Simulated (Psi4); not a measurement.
## Property calculation of TaH$_{2}$O$_{3}$F

The run: property calculation of TaH$_{2}$O$_{3}$F. Method and program: PBE0/def2-TZVPP, RKS, dispersion D4, core potentials def2 (Psi4 1.11).

The geometry was optimised with PBE0/def2-TZVP.

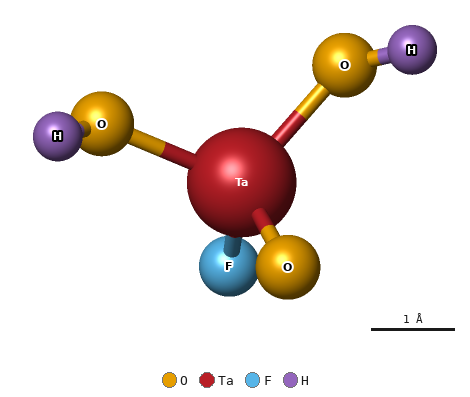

**Figure 1.** The structure (ball-and-stick view, seen at a tilt). Sticks mark near contacts. Bond lengths as drawn: F–Ta 1.88 Å, H–O 0.96 Å and O–Ta 1.72 to 1.90 Å.

Results in brief

```csv
quantity,value
outcome,converged
total energy,−383.820278 hartree
dispersion energy,−0.004169 hartree
basis functions,208
HOMO,−9.52 eV
LUMO,−0.54 eV
dipole moment,2.29 D
hardware,"2 threads of Intel Xeon @ 2.50GHz (Skylake/Cascade Lake), 32 GiB of memory available, shared host"
wall time,21 s (CPU time 62 s)
peak memory,2 GiB
```

The input (calc.in)
```
memory 5.5 GB

molecule m {
  0 1
  O     -1.369541    -1.228961     0.072636
  Ta    -0.286608     0.104088     0.128279
  O      1.248032    -0.401600     1.125362
  O      0.222050     0.548454    -1.646520
  F     -1.158011     1.559505     0.949146
  H      1.453974    -1.222038     1.574128
  H     -0.031460     0.148266    -2.478799
  symmetry c1
}

set {
  basis                def2-TZVPP
  scf_type             df
  dft_radial_points    99
  dft_spherical_points 590
}

E, wfn = energy('pbe0-d4', return_wfn=True)
oeprop(wfn, 'DIPOLE', 'MULLIKEN_CHARGES', 'LOWDIN_CHARGES', 'WIBERG_LOWDIN_INDICES', title='PBE0-D4')
print_variables()
```

Launched with:
```bash
psi4 -i calc.in -o calc.out -n 2
```

What the program printed
```
Psi4 1.11 release

   => Loading Basis Set <=

    Name: DEF2-TZVPP
    Role: ORBITAL
    Keyword: BASIS

    !!!  WARNING: ECP capability is in beta. Please check occupations closely.  !!!

   => PBE0-D4(BJ,EEQ)ATM: Empirical Dispersion <=

        a1 =       0.400856
        a2 =       5.029288
       alp =      16.000000
        s6 =       1.000000
        s8 =       1.200655
        s9 =       1.000000
        ga =       3.000000
        gc =       2.000000
        wf =       6.000000

         ---------------------------------------------------------
                                   SCF
                              RKS Reference
                        2 Threads,   5245 MiB Core
         ---------------------------------------------------------

  ==> Geometry <==

    Molecular point group: c1
    Full point group: C1

    Geometry (in Angstrom), charge = 0, multiplicity = 1:

       Center              X                  Y                   Z               Mass
    ------------   -----------------  -----------------  -----------------  -----------------
         O           -1.086201844979    -1.349275551706    -0.060025294686    15.994914619570
         TA          -0.003268844979    -0.016226551706    -0.004382294686   180.947995800000
         O            1.531371155021    -0.521914551706     0.992700705314    15.994914619570
         O            0.505389155021     0.428139448294    -1.779181294686    15.994914619570
         F           -0.874671844979     1.439190448294     0.816484705314    18.998403162730
         H            1.737313155021    -1.342352551706     1.441466705314     1.007825032230
         H            0.251879155021     0.027951448294    -2.611460294686     1.007825032230

  Running in c1 symmetry.

  Rotational constants: A =      0.11007  B =      0.10778  C =      0.09466 [cm^-1]
  Rotational constants: A =   3299.92109  B =   3231.31265  C =   2837.76635 [MHz]
  Nuclear repulsion =  215.808988070354104

  Charge       = 0
  Multiplicity = 1
  Electrons    = 48
  Nalpha       = 24
  Nbeta        = 24

  ==> Algorithm <==

  SCF Algorithm Type is DF.
  DIIS enabled.
  MOM disabled.
  Fractional occupation disabled.
  Guess Type is SAD.
  Energy threshold   = 1.00e-06
  Density threshold  = 1.00e-06
  Integral threshold = 1.00e-12

  ==> Primary Basis <==

  Basis Set: DEF2-TZVPP
    Blend: DEF2-TZVPP
    Number of shells: 72
    Number of basis functions: 208
    Number of Cartesian functions: 245
    Spherical Harmonics?: true
    Max angular momentum: 4

  Core potential: DEF2-TZVPP
    Number of shells: 4
    Number of ECP primitives: 10
    Number of ECP core electrons: 60
    Max angular momentum: 3

  ==> DFT Potential <==

   => LibXC <=

    Version 7.1.2

   => Composite Functional: PBE0-D4BJEEQATM <=

    PBE0-d4bjeeqatm Hyb-GGA Exchange-Correlation Functional

    Deriv               =              1
    GGA                 =           TRUE
    Meta                =          FALSE

    Exchange Hybrid     =           TRUE
    MP2 Hybrid          =          FALSE

   => Exchange Functionals <=

    0.7500   Perdew, Burke & Ernzerhof

   => Exact (HF) Exchange <=

    0.2500               HF

   => Correlation Functionals <=

    1.0000   Perdew, Burke & Ernzerhof

   => LibXC Density Thresholds  <==

    XC_HYB_GGA_XC_PBEH:  1.00E-15

   => Molecular Quadrature <=

    Radial Scheme          =       TREUTLER
    Pruning Scheme         =           NONE
    Nuclear Scheme         =       TREUTLER

    Blocking Scheme        =         OCTREE
    BS radius alpha        =              1
    Pruning alpha          =              1
    Radial Points          =             99
    Spherical Points       =            590
    Total Points           =         392455
    Total Blocks           =           2891
    Max Points             =            256
    Max Functions          =            196
    Weights Tolerance      =       1.00E-15

   => Loading Basis Set <=

    Name: (DEF2-TZVPP AUX)
    Role: JKFIT
    Keyword: DF_BASIS_SCF

  ==> Integral Setup <==

  DFHelper Memory: AOs need 0.187 GiB; user supplied 2.314 GiB.
  SCF_SUBTYPE=INCORE selected. In-core MEM_DF algorithm will be used.
  Using in-core AOs.

  ==> MemDFJK: Density-Fitted J/K Matrices <==

    J tasked:                   Yes
    K tasked:                   Yes
    wK tasked:                   No
    Memory [MiB]:              2370
    Algorithm:                 Core
    Schwarz Cutoff:           1E-12
    Mask sparsity (%):       6.6799
    Fitting Condition:        1E-10

   => Auxiliary Basis Set <=

  Basis Set: (DEF2-TZVPP AUX)
    Blend: DEF2-UNIVERSAL-JKFIT
    Number of shells: 157
    Number of basis functions: 571
    Number of Cartesian functions: 753
    Spherical Harmonics?: true
    Max angular momentum: 6

  Cached 100.0% of DFT collocation blocks in 1.527 [GiB].

  Minimum eigenvalue in the overlap matrix is 7.7961022561E-04.
  Reciprocal condition number of the overlap matrix is 1.4108158859E-04.
    Using symmetric orthogonalization.

  ==> Pre-Iterations <==

  SCF Guess: Superposition of Atomic Densities via on-the-fly atomic UHF (no occupation information).

   -------------------------
    Irrep   Nso     Nmo
   -------------------------
     A        208     208
   -------------------------
    Total     208     208
   -------------------------

  ==> Iterations <==

                           Total Energy        Delta E     RMS |[F,P]|

   @DF-RKS iter SAD:  -382.41986270585477   -3.82420e+02   0.00000e+00
   @DF-RKS iter   1:  -383.12316265858669   -7.03300e-01   6.78309e-03 ADIIS/DIIS
   @DF-RKS iter   2:  -378.39628040457376    4.72688e+00   1.74561e-02 ADIIS/DIIS
   @DF-RKS iter   3:  -383.64756051935353   -5.25128e+00   3.24323e-03 ADIIS/DIIS
   @DF-RKS iter   4:  -383.74250808319715   -9.49476e-02   2.22574e-03 ADIIS/DIIS
   @DF-RKS iter   5:  -383.81659483944509   -7.40868e-02   4.38628e-04 ADIIS/DIIS
   @DF-RKS iter   6:  -383.81988031113320   -3.28547e-03   1.56228e-04 ADIIS/DIIS
   @DF-RKS iter   7:  -383.82020082175183   -3.20511e-04   7.12259e-05 DIIS
   @DF-RKS iter   8:  -383.82027626988253   -7.54481e-05   1.09624e-05 DIIS
   @DF-RKS iter   9:  -383.82027809852218   -1.82864e-06   1.20339e-06 DIIS
   @DF-RKS iter  10:  -383.82027811215113   -1.36289e-08   6.98296e-07 DIIS
  Energy and wave function converged.

  ==> Post-Iterations <==

   Electrons on quadrature grid:
      Ntotal   =   47.9999974486 ; deviation = -2.551e-06

    Orbital Energies [Eh]
    ---------------------

    Doubly Occupied:

       1A    -24.759950     2A    -19.235726     3A    -19.235696
       4A    -19.198683     5A     -2.808285     6A     -1.562436
       7A     -1.555339     8A     -1.550789     9A     -1.179634
      10A     -1.033386    11A     -1.024781    12A     -0.914153
      13A     -0.551239    14A     -0.549233    15A     -0.484049
      16A     -0.458835    17A     -0.457994    18A     -0.421812
      19A     -0.393608    20A     -0.386450    21A     -0.366685
      22A     -0.357919    23A     -0.353347    24A     -0.349882

    Virtual:

      25A     -0.019827    26A     -0.019359    27A     -0.011797
      28A      0.015063    29A      0.026128    30A      0.038412
      31A      0.051258    32A      0.074898    33A      0.128641
      34A      0.144656    35A      0.165852    36A      0.203694
      37A      0.231161    38A      0.235984    39A      0.249810
      40A      0.264279    41A      0.265794    42A      0.391633
      43A      0.407355    44A      0.429005    45A      0.475271
      46A      0.483613    47A      0.487933    48A      0.493703
      49A      0.535329    50A      0.547277    51A      0.567199
      52A      0.582311    53A      0.619680    54A      0.625489
      55A      0.640795    56A      0.665164    57A      0.667918
      58A      0.682955    59A      0.717625    60A      0.743152
      61A      0.753740    62A      0.769347    63A      0.771531
      64A      0.783975    65A      0.814060    66A      0.831977
      67A      0.859521    68A      0.879868    69A      0.919937
      70A      1.000970    71A      1.013406    72A      1.033211
      73A      1.083239    74A      1.133952    75A      1.143103
      76A      1.221165    77A      1.243112    78A      1.329411
      79A      1.353210    80A      1.375417    81A      1.410150
      82A      1.418172    83A      1.446478    84A      1.455025
      85A      1.489743    86A      1.611406    87A      1.682070
      88A      1.687460    89A      1.740693    90A      1.745247
      91A      1.783224    92A      1.811767    93A      1.823650
      94A      1.857552    95A      1.867285    96A      1.899618
      97A      1.919151    98A      1.922385    99A      1.947547
     100A      1.961630   101A      1.994940   102A      2.007030
     103A      2.043487   104A      2.104189   105A      2.115965
     106A      2.120735   107A      2.184949   108A      2.195027
     109A      2.219487   110A      2.237041   111A      2.279343
     112A      2.319759   113A      2.335284   114A      2.372433
     115A      2.599275   116A      2.605687   117A      2.653040
     118A      2.656405   119A      2.705232   120A      2.780529
     121A      2.861093   122A      2.901619   123A      2.908526
     124A      3.010499   125A      3.063984   126A      3.088714
     127A      3.240052   128A      3.265637   129A      3.271407
     130A      3.281595   131A      3.333469   132A      3.346391
     133A      3.394335   134A      3.425488   135A      3.564401
     136A      3.643029   137A      3.687442   138A      3.759104
     139A      3.805992   140A      3.837780   141A      3.838634
     142A      4.044073   143A      4.045200   144A      4.065294
     145A      4.153196   146A      4.183972   147A      4.248021
     148A      4.284414   149A      4.384257   150A      4.876245
     151A      4.901137   152A      5.138038   153A      5.140640
     154A      5.165363   155A      5.178427   156A      5.212535
     157A      5.228378   158A      5.285648   159A      5.288551
     160A      5.367659   161A      5.383274   162A      5.386066
     163A      5.408779   164A      5.481307   165A      5.513970
     166A      5.562442   167A      6.359524   168A      6.368156
     169A      6.391447   170A      6.408160   171A      6.499594
     172A      6.515139   173A      6.564425   174A      6.565713
     175A      6.586425   176A      6.604340   177A      6.661682
     178A      6.689394   179A      6.764606   180A      6.767304
     181A      6.775418   182A      6.795370   183A      6.820192
     184A      6.886555   185A      6.890507   186A      6.923735
     187A      6.932136   188A      6.970660   189A      6.976963
     190A      6.981243   191A      7.217288   192A      7.225495
     193A      7.425264   194A      7.449482   195A      8.349291
     196A      8.354640   197A      8.657083   198A      8.664525
     199A      8.838633   200A     42.622184   201A     43.120155
     202A     43.223094   203A     43.626260   204A     44.119981
     205A     44.278647   206A     57.022853   207A     79.296371
     208A    677.979332

    Final Occupation by Irrep:
              A
    DOCC [    24 ]
    NA   [    24 ]
    NB   [    24 ]

  @DF-RKS Final Energy:  -383.82027811215113

   => Energetics <=

    Nuclear Repulsion Energy =            215.8089880703541041
    One-Electron Energy =                -977.3651744248578552
    Two-Electron Energy =                 410.8011681428953352
    DFT Exchange-Correlation Energy =     -33.0610904780723160
    Empirical Dispersion Energy =          -0.0041694224703886
    VV10 Nonlocal Energy =                  0.0000000000000000
    Total Energy =                       -383.8202781121511293

Computation Completed

Properties will be evaluated at   0.000000,   0.000000,   0.000000 [a0]

Properties computed using the SCF density matrix

 Multipole Moments:

 ------------------------------------------------------------------------------------
     Multipole            Electronic (a.u.)      Nuclear  (a.u.)        Total (a.u.)
 ------------------------------------------------------------------------------------

 L = 1.  Multiply by 2.5417464519 to convert [e a0] to [Debye]
 Dipole X            :         -2.3978558            3.1730740            0.7752182
 Dipole Y            :         -0.0485281           -0.2211688           -0.2696969
 Dipole Z            :          0.8616598           -1.2295468           -0.3678870
 Magnitude           :                                                    0.8994668

 ------------------------------------------------------------------------------------

	total time  =         18 seconds =       0.30 minutes

Properties will be evaluated at   0.000000,   0.000000,   0.000000 [a0]

Properties computed using the PBE0-D4 density matrix

 Multipole Moments:

 ------------------------------------------------------------------------------------
     Multipole            Electronic (a.u.)      Nuclear  (a.u.)        Total (a.u.)
 ------------------------------------------------------------------------------------

 L = 1.  Multiply by 2.5417464519 to convert [e a0] to [Debye]
 Dipole X            :         -2.3978558            3.1730740            0.7752182
 Dipole Y            :         -0.0485281           -0.2211688           -0.2696969
 Dipole Z            :          0.8616598           -1.2295468           -0.3678870
 Magnitude           :                                                    0.8994668

 ------------------------------------------------------------------------------------
  Mulliken Charges: (a.u.)
   Center  Symbol    Alpha    Beta     Spin     Total
       1     O     4.21102  4.21102  0.00000 -0.42205
       2    TA     5.91677  5.91677  0.00000  1.16647
       3     O     4.21546  4.21546  0.00000 -0.43091
       4     O     4.21534  4.21534  0.00000 -0.43068
       5     F     4.66699  4.66699  0.00000 -0.33397
       6     H     0.38723  0.38723  0.00000  0.22554
       7     H     0.38719  0.38719  0.00000  0.22561

   Total alpha = 24.00000, Total beta = 24.00000, Total charge =  0.00000

  Lowdin Charges: (a.u.)
   Center  Symbol    Alpha    Beta     Spin     Total
       1     O     4.03920  4.03920  0.00000 -0.07840
       2    TA     6.48309  6.48309  0.00000  0.03381
       3     O     3.91222  3.91222  0.00000  0.17556
       4     O     3.91236  3.91236  0.00000  0.17529
       5     F     4.52252  4.52252  0.00000 -0.04503
       6     H     0.56532  0.56532  0.00000 -0.13064
       7     H     0.56529  0.56529  0.00000 -0.13058

  Total alpha = 24.00000, Total beta = 24.00000, Total charge = -0.00000

  Wiberg Bond Indices using Orthogonal Lowdin Orbitals:

  Irrep: 1 Size: 7 x 7

                 1                   2                   3                   4                   5

    1     0.00000000000000     2.97569709776778     0.06037981085603     0.06032090582519     0.05140910784627
    2     2.97569709776778     0.00000000000000     1.68721097945692     1.68639012857070     1.71144072008043
    3     0.06037981085603     1.68721097945692     0.00000000000000     0.03613932227544     0.02612563456529
    4     0.06032090582519     1.68639012857070     0.03613932227544     0.00000000000000     0.02606989071920
    5     0.05140910784627     1.71144072008043     0.02612563456529     0.02606989071920     0.00000000000000
    6     0.00978433712140     0.18825717952809     1.42853522283284     0.00359598080649     0.00247692197371
    7     0.00983416311115     0.18854104377394     0.00360056840547     1.42840514628747     0.00246618441401

                 6                   7

    1     0.00978433712140     0.00983416311115
    2     0.18825717952809     0.18854104377394
    3     1.42853522283284     0.00360056840547
    4     0.00359598080649     1.42840514628747
    5     0.00247692197371     0.00246618441401
    6     0.00000000000000     0.00039916380656
    7     0.00039916380656     0.00000000000000

  Atomic Valences:

 #  #
 Irrep: 1
      1:    3.167425422527822
      2:    8.437537149177853
      3:    3.241991538391993
      4:    3.240921374484485
      5:    1.819988459598922
      6:    1.633048806069084
      7:    1.633246269798598

  Variable Map:
  ----------------------------------------------------------------------------
  "CURRENT ENERGY"                                  =>    -383.820278112151
  "CURRENT REFERENCE ENERGY"                        =>    -383.820278112151
  "DD SOLVATION ENERGY"                             =>       0.000000000000
  "DFT FUNCTIONAL TOTAL ENERGY"                     =>    -383.816108689681
  "DFT TOTAL ENERGY"                                =>    -383.820278112151
  "DFT VV10 ENERGY"                                 =>       0.000000000000
  "DFT XC ENERGY"                                   =>     -33.061090478072
  "DISPERSION CORRECTION ENERGY"                    =>      -0.004169422470
  "GRID ELECTRONS ALPHA"                            =>      23.999998724279
  "GRID ELECTRONS BETA"                             =>      23.999998724279
  "GRID ELECTRONS TOTAL"                            =>      47.999997448557
  "NUCLEAR REPULSION ENERGY"                        =>     215.808988070354
  "ONE-ELECTRON ENERGY"                             =>    -977.365174424858
  "PBE0-D4(BJ,EEQ)ATM DISPERSION CORRECTION ENERGY" =>      -0.004169422470
  "PCM POLARIZATION ENERGY"                         =>       0.000000000000
  "PE ENERGY"                                       =>       0.000000000000
  "SCF ITERATION ENERGY"                            =>    -383.820278112151
  "SCF ITERATIONS"                                  =>      10.000000000000
  "SCF TOTAL ENERGY"                                =>    -383.820278112151
  "TWO-ELECTRON ENERGY"                             =>     410.801168142895
  "XC GRID RADIAL POINTS"                           =>      99.000000000000
  "XC GRID SPHERICAL POINTS"                        =>     590.000000000000
  "XC GRID TOTAL POINTS"                            =>  392455.000000000000

  Array Variable Map:
  ----------------------------------------------------------------------------
  "CURRENT DIPOLE"                                  =>       0.775218206504 ... -0.367886993718 1 by 3
  "PBE0-D4 DIPOLE"                                  =>       0.775218206504 ... -0.367886993718 1 by 3
  "SCF DIPOLE"                                      =>       0.775218206504 ... -0.367886993718 1 by 3
  "SCF TOTAL ENERGIES"                              =>    -382.419862705855 ... -383.820278112151 1 by 11

    Psi4 run time: 0:00:18.78
```

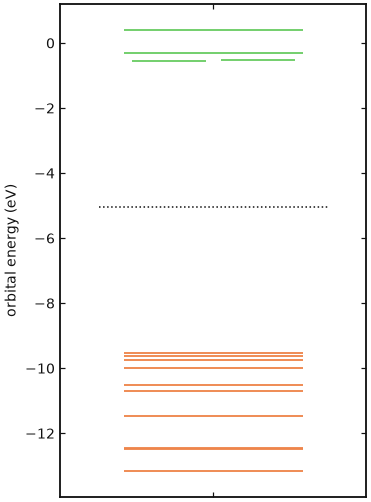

**Figure 2.** Orbital energies near the frontier; the dotted line parts filled from empty levels, and levels within 0.02 eV of each other stand side by side. Highest filled −9.52 eV, lowest empty −0.54 eV, 8.98 eV apart.

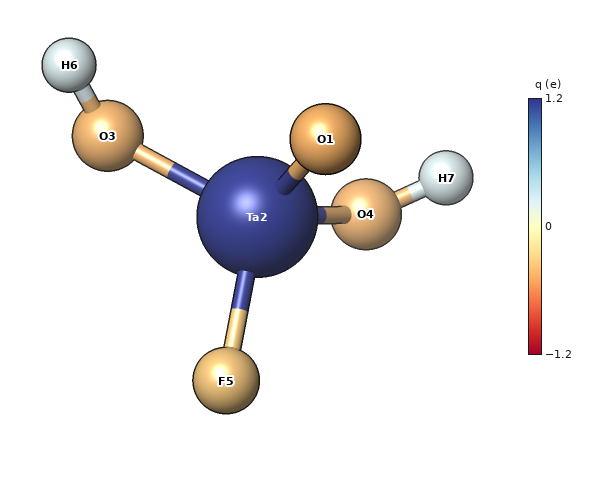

**Figure 3.** Mulliken charges, as the colour of each atom (ball-and-stick view, seen at a tilt; atoms are numbered from 1 in the order of the input; Mulliken charges depend strongly on the basis). By element: O −0.43 to −0.42, Ta +1.17, F −0.33 and H +0.23 e.
